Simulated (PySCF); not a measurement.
# Run report: C₁₂H₁₀O₂S₂Si, NMR shielding calculation

- system: C₁₂H₁₀O₂S₂Si, SMILES O=S1(=O)c2ccccc2Sc2c([SiH3])cccc21
- method: GIAO PBE0/pcSseg-1 NMR shielding, non-relativistic, gas phase (PySCF 2.14.0)

The geometry comes from this level: GFN2-xTB. Figures and captions count atoms from 1; the log counts them from 0 in places.

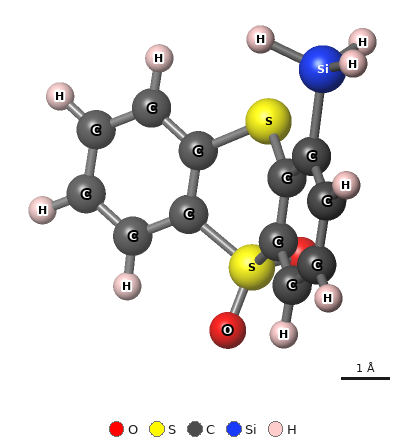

Fig. 1: The structure as given in the input (ball-and-stick view, seen at a tilt). Bond lengths as drawn: C–C 1.38 to 1.40 Å, C–H 1.08 Å, C–S 1.77 to 1.79 Å, C–Si 1.89 Å, H–Si 1.46 Å and O–S 1.44 Å.

## Input file
```
{"job": {"kind": "nmr", "xc": "PBE0", "basis": "pcSseg-1", "pop": false}, "charge": 0, "multiplicity": 1}
O      0.703642     1.537278    -2.468446
S      0.875163     1.677890    -1.047953
O      1.412870     2.913572    -0.551419
C      1.888548     0.318107    -0.482474
C      3.184232     0.536026    -0.054971
C      3.982903    -0.541838     0.285197
C      3.472523    -1.830160     0.195747
C      2.166793    -2.046373    -0.202748
C      1.361960    -0.961061    -0.538339
S     -0.304344    -1.271940    -1.040778
C     -1.206750     0.060105    -0.306956
C     -2.470414    -0.220291     0.218020
Si    -3.159914    -1.980053     0.166445
C     -3.180286     0.833576     0.778460
C     -2.658012     2.115981     0.851596
C     -1.402247     2.372394     0.330784
C     -0.695081     1.344630    -0.263855
H      3.539033     1.553832    -0.011516
H      4.999915    -0.382220     0.608369
H      4.095660    -2.674207     0.448712
H      1.759913    -3.044268    -0.260580
H     -2.326303    -2.823116     1.024349
H     -4.521962    -1.898651     0.698736
H     -3.179659    -2.474421    -1.207001
H     -4.165098     0.637906     1.176587
H     -3.230839     2.910219     1.304826
H     -0.954182     3.352938     0.356506
```

The first line tells a small driver script what to run in PySCF; the rest is the geometry in Å.

Launched with:
```bash
OMP_NUM_THREADS=1 python <driver script> task.json out
```

## The program's output
```
start: PBE on a coarse grid of 25016 points
cycle   1  E = -1697.6798143811  dE =  3.515e+00  |g| = 1.388e+00  |ddm| = 6.102e+00
cycle   2  E = -1695.2946680431  dE =  2.385e+00  |g| = 3.671e+00  |ddm| = 7.451e+00
cycle   3  E = -1697.9454517918  dE = -2.651e+00  |g| = 6.261e-01  |ddm| = 6.889e+00
cycle   4  E = -1698.0270299625  dE = -8.158e-02  |g| = 3.096e-01  |ddm| = 1.427e+00
cycle   5  E = -1698.0458534652  dE = -1.882e-02  |g| = 1.562e-01  |ddm| = 5.699e-01
cycle   6  E = -1698.0520069148  dE = -6.153e-03  |g| = 4.088e-02  |ddm| = 2.130e-01
cycle   7  E = -1698.0524023328  dE = -3.954e-04  |g| = 1.760e-02  |ddm| = 8.423e-02
cycle   8  E = -1698.0524755934  dE = -7.326e-05  |g| = 7.397e-03  |ddm| = 3.090e-02
final grid: 223673 points
cycle   9  E = -1698.3232101056  dE = -1.101e-02  |g| = 8.625e-02  |ddm| = 6.054e-01
cycle  10  E = -1698.3197272583  dE =  3.483e-03  |g| = 1.583e-01  |ddm| = 3.320e-01
cycle  11  E = -1698.3247849994  dE = -5.058e-03  |g| = 1.823e-02  |ddm| = 2.351e-01
cycle  12  E = -1698.3248504220  dE = -6.542e-05  |g| = 7.501e-03  |ddm| = 3.020e-02
cycle  13  E = -1698.3248634272  dE = -1.301e-05  |g| = 1.828e-03  |ddm| = 1.174e-02
cycle  14  E = -1698.3248648062  dE = -1.379e-06  |g| = 7.249e-04  |ddm| = 3.847e-03
cycle  15  E = -1698.3248647592  dE =  4.702e-08  |g| = 2.066e-04  |ddm| = 9.781e-04
cycle  16  E = -1698.3248656063  dE = -8.471e-07  |g| = 8.791e-05  |ddm| = 3.555e-04
converged SCF energy = -1698.3248656063

GIAO shielding tensors (ppm)
atom      isotropic    diamagn.    paramagn.     s11        s22        s33       span
  0 O      127.292     400.048    -272.756    100.339    121.223    160.316     59.977
  1 S      228.709    1052.094    -823.385     61.189    216.997    407.939    346.749
  2 O      167.250     399.476    -232.226    115.460    120.476    265.815    150.354
  3 C       41.362     269.797    -228.435    -37.173     19.894    141.366    178.538
  4 C       56.160     245.582    -189.423    -44.346     27.834    184.991    229.337
  5 C       54.054     255.101    -201.047    -52.986     35.938    179.211    232.197
  6 C       50.367     254.579    -204.212    -56.836     30.529    177.409    234.245
  7 C       52.299     249.942    -197.644    -48.426     42.433    162.889    211.316
  8 C       42.825     261.410    -218.584    -34.403     11.738    151.142    185.545
  9 S      409.517    1060.409    -650.893    230.809    474.643    523.099    292.290
 10 C       36.333     262.171    -225.837    -46.142     11.037    144.105    190.247
 11 C       49.167     257.257    -208.090    -38.202      9.021    176.681    214.883
 12 Si     421.775     882.011    -460.236    383.541    425.805    455.981     72.440
 13 C       42.655     252.318    -209.664    -68.046     29.399    166.612    234.659
 14 C       55.069     256.875    -201.806    -52.557     39.271    178.492    231.049
 15 C       54.234     247.891    -193.657    -46.646     24.719    184.630    231.276
 16 C       41.887     271.067    -229.179    -37.976     22.813    140.825    178.801
 17 H       23.317      31.697      -8.380     17.946     22.811     29.196     11.250
 18 H       23.879      28.193      -4.314     19.893     25.020     26.725      6.833
 19 H       23.934      28.514      -4.580     19.970     25.057     26.776      6.806
 20 H       23.749      32.899      -9.150     18.784     23.142     29.320     10.536
 21 H       26.869      30.242      -3.373     22.343     26.867     31.396      9.053
 22 H       27.298      28.933      -1.635     22.792     26.064     33.037     10.244
 23 H       26.794      29.590      -2.796     22.206     26.745     31.431      9.225
 24 H       23.698      30.924      -7.225     18.949     23.999     28.148      9.199
 25 H       23.924      29.499      -5.576     19.900     25.092     26.778      6.878
 26 H       23.287      32.745      -9.458     17.942     22.810     29.110     11.168
```

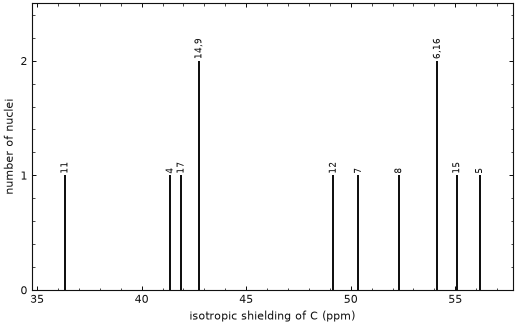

Fig. 2: Isotropic shieldings of the carbon nuclei in this fixed geometry, labelled by atom number; shielding grows to the right, so chemical shift grows to the left. The least shielded is C11 (36.3 ppm), the most shielded C5 (56.2 ppm).

## Summary

- outcome: converged
- total energy: −1698.324866 hartree
- HOMO: −6.94 eV
- LUMO: −1.65 eV
- dipole moment: 4.71 D
- isotropic shielding, O: 127.3 to 167.3 ppm
- isotropic shielding, S: 228.7 to 409.5 ppm
- isotropic shielding, C: 36.3 to 56.2 ppm
- isotropic shielding, Si: 421.8 ppm
- isotropic shielding, H: 23.3 to 27.3 ppm
- hardware: 1 CPU thread, shared host
- wall time: 95 s
- peak memory: 0.83 GiB

Hardware used: one thread of Arm Neoverse N1. The machine was shared with other jobs.
